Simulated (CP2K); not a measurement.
**CHClF2 (difluorochloromethane) at BLYP-D3(BJ)/DZVP-MOLOPT-SR-GTH (core potential)**

What is the vertical ionisation energy of CHClF2 (difluorochloromethane) at BLYP-D3(BJ)/DZVP-MOLOPT-SR-GTH (core potential)? 

The results are computed with CP2K 2026.2.

1 further run of the same task is left out (set aside as unsound or not needed).

## Step 1: The molecule

CHClF2: 5 atoms, total charge 0, spin state singlet. SMILES: `FC(F)Cl`. Geometry: relaxed at PBE0-D4/def2-TZVP.

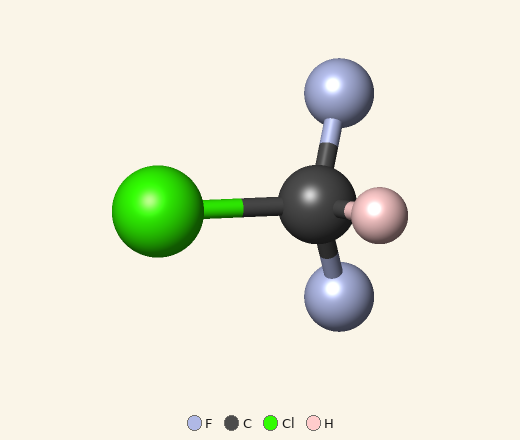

Viewed from a chosen angle; fluorine light blue, carbon dark grey, chlorine green, hydrogen pink.

## Step 2: The energy at BLYP-D3(BJ)/DZVP-MOLOPT-SR-GTH (core potential)

File molecule.inp:

```
&GLOBAL
  PROJECT_NAME molecule
  RUN_TYPE ENERGY
  PRINT_LEVEL MEDIUM
&END GLOBAL

&FORCE_EVAL
  METHOD QUICKSTEP
  &DFT
    BASIS_SET_FILE_NAME BASIS_MOLOPT
    POTENTIAL_FILE_NAME GTH_POTENTIALS
    &QS
      METHOD GPW
      EPS_DEFAULT 1.0E-10
    &END QS
    &MGRID
      CUTOFF 400
      REL_CUTOFF 50
      NGRIDS 4
    &END MGRID
    &POISSON
      PERIODIC NONE
      POISSON_SOLVER MULTIPOLE
    &END POISSON
    &SCF
      SCF_GUESS ATOMIC
      EPS_SCF 1.0E-06
      MAX_SCF 30
      &OT
        MINIMIZER DIIS
        PRECONDITIONER FULL_SINGLE_INVERSE
      &END OT
      &OUTER_SCF
        EPS_SCF 1.0E-06
        MAX_SCF 8
      &END OUTER_SCF
    &END SCF
    &XC
      &XC_FUNCTIONAL BLYP
      &END XC_FUNCTIONAL
      &VDW_POTENTIAL
        POTENTIAL_TYPE PAIR_POTENTIAL
        &PAIR_POTENTIAL
          TYPE DFTD3(BJ)
          PARAMETER_FILE_NAME dftd3.dat
          REFERENCE_FUNCTIONAL BLYP
          R_CUTOFF 15
        &END PAIR_POTENTIAL
      &END VDW_POTENTIAL
    &END XC
    &PRINT
      &MOMENTS
        PERIODIC F
        REFERENCE COM
        MAX_MOMENT 1
      &END MOMENTS
      &MO_CUBES
        NLUMO 1
        NHOMO -1
        WRITE_CUBE F
      &END MO_CUBES
      &HIRSHFELD OFF
      &END HIRSHFELD
    &END PRINT
  &END DFT
  &SUBSYS
    &CELL
      ABC 9.4 8.8 9
      PERIODIC NONE
    &END CELL
    &COORD
      F      0.038900    -0.568100     1.222300
      C      0.109400     0.023600     0.028300
      F      0.844200    -0.745900    -0.776900
      Cl    -1.511000     0.208900    -0.640800
      H      0.568600     1.007800     0.125800
    &END COORD
    &TOPOLOGY
      &CENTER_COORDINATES
      &END CENTER_COORDINATES
    &END TOPOLOGY
    &KIND F
      BASIS_SET DZVP-MOLOPT-SR-GTH-q7
      POTENTIAL GTH-BLYP-q7
    &END KIND
    &KIND C
      BASIS_SET DZVP-MOLOPT-SR-GTH-q4
      POTENTIAL GTH-BLYP-q4
    &END KIND
    &KIND Cl
      BASIS_SET DZVP-MOLOPT-SR-GTH-q7
      POTENTIAL GTH-BLYP-q7
    &END KIND
    &KIND H
      BASIS_SET DZVP-MOLOPT-SR-GTH-q1
      POTENTIAL GTH-BLYP-q1
    &END KIND
  &END SUBSYS
&END FORCE_EVAL
```

The run is started by

```sh
$ OMP_NUM_THREADS=1 cp2k.psmp -i molecule.inp -o molecule.out
```

Log:

```text
CP2K| version string:                                       CP2K version 2026.2
[...]
 GLOBAL| Method name                                                        CP2K
[...]
 GLOBAL| Run type                                                         ENERGY
[...]
 DFT| Spin restricted Kohn-Sham (RKS) calculation                            RKS
 DFT| Multiplicity                                                             1
[...]
 DFT| Charge                                                                   0
[...]
 FUNCTIONAL| BECKE88:
 FUNCTIONAL| LYP:
[...]
 QS| Method:                                                                 GPW
[...]
 QS| Density cutoff [a.u.]:                                                200.0
[...]
 QS| Relative density cutoff [a.u.]:                                        25.0
[...]
                             - Atoms:                                          5
[...]
                             - Spherical basis functions:                     57
[...]
 Number of electrons:                                                         26
[...]
     1 OT DIIS     0.80E-01    0.7     0.17452508       -68.0826068362 -6.81E+01
[...]
    24 OT DIIS     0.80E-01    0.7     0.00000076       -69.6803139130 -9.12E-11
  *** SCF run converged in    24 steps ***
[...]
  Overlap energy of the core charge distribution:               0.00000031127547
  Self energy of the core charge distribution:               -177.75540054188275
  Core Hamiltonian energy:                                     48.86492783239419
  Hartree energy:                                              73.48815198206803
  Exchange-correlation energy:                                -14.27246886674424
  Dispersion energy:                                           -0.00552463009582
  Total energy:                                               -69.68031391298511
[...]
                     Mulliken Population Analysis
 #  Atom  Element  Kind  Atomic population                           Net charge
       1     F        1          7.124401                             -0.124401
       2     C        2          3.837195                              0.162805
       3     F        1          7.124642                             -0.124642
       4     Cl       3          7.008415                             -0.008415
       5     H        4          0.905347                              0.094653
 # Total charge                             26.000000                 -0.000000
[...]
  Dipole moment [Debye]
    X=  0.3759520E+00 Y=  0.1236558E+01 Z=  0.4417920E-01  Total=      1.2932007
[...]
 HOMO - LUMO gap [eV] :    7.334991
 ENERGY| Total FORCE_EVAL ( QS ) energy [hartree]            -69.680313912985113
[...]
```

It took 19 s on 1 thread of Arm Neoverse V1, shared host; peak memory 0.69 GiB.

## Step 3: The doublet cation, same level

File calc.inp:

```
&FORCE_EVAL
   METHOD Quickstep
   &DFT
      BASIS_SET_FILE_NAME BASIS_MOLOPT
      POTENTIAL_FILE_NAME GTH_POTENTIALS
      CHARGE 1
      MULTIPLICITY 2
      UKS T
      ! Quickstep
      &QS
         METHOD GPW
         EPS_DEFAULT 1.0E-10
      &END QS
      &MGRID
         CUTOFF 400
         REL_CUTOFF 50
         NGRIDS 4
      &END MGRID
      &POISSON
         PERIODIC NONE
         POISSON_SOLVER MULTIPOLE
      &END POISSON
      &SCF
         SCF_GUESS ATOMIC
         EPS_SCF 1.0E-06
         MAX_SCF 50
         &OT
            MINIMIZER DIIS
            PRECONDITIONER FULL_ALL
         &END OT
         &OUTER_SCF
            EPS_SCF 1.0E-06
            MAX_SCF 8
         &END OUTER_SCF
      &END SCF
      ! exchange and correlation
      &XC
         &XC_FUNCTIONAL BLYP
         &END XC_FUNCTIONAL
         &VDW_POTENTIAL
            POTENTIAL_TYPE PAIR_POTENTIAL
            &PAIR_POTENTIAL
               TYPE DFTD3(BJ)
               PARAMETER_FILE_NAME dftd3.dat
               REFERENCE_FUNCTIONAL BLYP
               R_CUTOFF 15
            &END PAIR_POTENTIAL
         &END VDW_POTENTIAL
      &END XC
      ! extra output
      &PRINT
         &MOMENTS
            PERIODIC F
            REFERENCE COM
            MAX_MOMENT 1
         &END MOMENTS
         &MO_CUBES
            NLUMO 5
            NHOMO -1
            WRITE_CUBE F
         &END MO_CUBES
         &HIRSHFELD OFF
         &END HIRSHFELD
      &END PRINT
   &END DFT
   ! atoms, cell and kinds
   &SUBSYS
      &CELL
         ABC 9.4 8.8 9
         PERIODIC NONE
      &END CELL
      &COORD
         UNIT bohr
         F      0.0735103    -1.0735534     2.3098122
         C      0.2067360     0.0445975     0.0534792
         F      1.5953068    -1.4095467    -1.4681282
         Cl    -2.8553762     0.3947638    -1.2109365
         H      1.0744983     1.9044660     0.2377275
      &END COORD
      &TOPOLOGY
         &CENTER_COORDINATES
         &END CENTER_COORDINATES
      &END TOPOLOGY
      &KIND F
         BASIS_SET DZVP-MOLOPT-SR-GTH-q7
         POTENTIAL GTH-BLYP-q7
      &END KIND
      &KIND C
         BASIS_SET DZVP-MOLOPT-SR-GTH-q4
         POTENTIAL GTH-BLYP-q4
      &END KIND
      &KIND Cl
         BASIS_SET DZVP-MOLOPT-SR-GTH-q7
         POTENTIAL GTH-BLYP-q7
      &END KIND
      &KIND H
         BASIS_SET DZVP-MOLOPT-SR-GTH-q1
         POTENTIAL GTH-BLYP-q1
      &END KIND
   &END SUBSYS
&END FORCE_EVAL

&GLOBAL
   PROJECT calc
   RUN_TYPE ENERGY
   PRINT_LEVEL MEDIUM
&END GLOBAL
```

The run is started by

```sh
$ OMP_NUM_THREADS=1 cp2k.psmp calc.inp > calc.out
```

Log:

```text
CP2K| version string:                                       CP2K version 2026.2
[...]
 GLOBAL| Method name                                                        CP2K
[...]
 GLOBAL| Run type                                                         ENERGY
[...]
 DFT| Spin unrestricted (spin-polarized) Kohn-Sham calculation               UKS
 DFT| Multiplicity                                                             2
[...]
 DFT| Charge                                                                   1
[...]
 FUNCTIONAL| BECKE88:
 FUNCTIONAL| LYP:
[...]
 QS| Method:                                                                 GPW
[...]
 QS| Density cutoff [a.u.]:                                                200.0
[...]
 QS| Relative density cutoff [a.u.]:                                        25.0
[...]
                             - Atoms:                                          5
[...]
                             - Spherical basis functions:                     57
[...]
 Number of electrons:                                                         13
[...]
     1 OT DIIS     0.15E+00    1.4     0.10160610       -67.5908717064 -6.76E+01
[...]
    11 OT DIIS     0.15E+00    1.4     0.00000065       -69.2413166268 -2.42E-09
  *** SCF run converged in    11 steps ***
[...]
  Overlap energy of the core charge distribution:               0.00000031127521
  Self energy of the core charge distribution:               -177.75540054188275
  Core Hamiltonian energy:                                     48.32026615085557
  Hartree energy:                                              74.08621556781209
  Exchange-correlation energy:                                -13.88687348476278
  Dispersion energy:                                           -0.00552463010626
  Total energy:                                               -69.24131662680892
[...]
                     Mulliken Population Analysis
 #  Atom  Element  Kind  Atomic population (alpha,beta) Net charge  Spin moment
       1     F        1         3.535541     3.448967     0.015493     0.086574
       2     C        2         1.893650     1.892873     0.213477     0.000777
       3     F        1         3.535306     3.438289     0.026405     0.097018
       4     Cl       3         3.574656     2.839952     0.585392     0.734703
       5     H        4         0.460847     0.379920     0.159233     0.080928
 # Total charge and spin       13.000000    12.000000     1.000000     1.000000
[...]
  Dipole moment [Debye]
    X= -0.1246785E+01 Y=  0.2359328E+01 Z= -0.7279723E+00  Total=      2.7660163
[...]
 HOMO - LUMO gap [eV] :    0.181511
 ENERGY| Total FORCE_EVAL ( QS ) energy [hartree]            -69.241316626808924
[...]
```

Run time: 88 s. Hardware: 1 thread of Arm Neoverse V1, shared host; peak memory 0.87 GiB.

## Step 4: What came out

Level: BLYP-D3(BJ)/DZVP-MOLOPT-SR-GTH (core potential).

```
                                          quantity          value
                      singlet CHClF2: total energy   -69.68031 Eh
                     singlet CHClF2: dipole moment         1.29 D
                       singlet CHClF2: HOMO energy       -7.83 eV
                       singlet CHClF2: LUMO energy       -0.49 eV
                     singlet CHClF2: HOMO–LUMO gap        7.33 eV
                 singlet CHClF2: dispersion energy  -14.50 kJ/mol
                      doublet cation: total energy   -69.24132 Eh
doublet cation: HOMO energy (highest over α and β)      -16.03 eV
 doublet cation: LUMO energy (lowest over α and β)      -15.85 eV
                 doublet cation: dispersion energy  -14.50 kJ/mol
                              doublet cation: ⟨S²⟩          0.753
vertical ionisation energy (to the doublet cation)      11.946 eV
```

Removing an electron at fixed nuclei costs 11.95 eV (1153 kJ/mol). The negative HOMO energy of the first species, 7.83 eV, lies 4.12 eV below that difference.
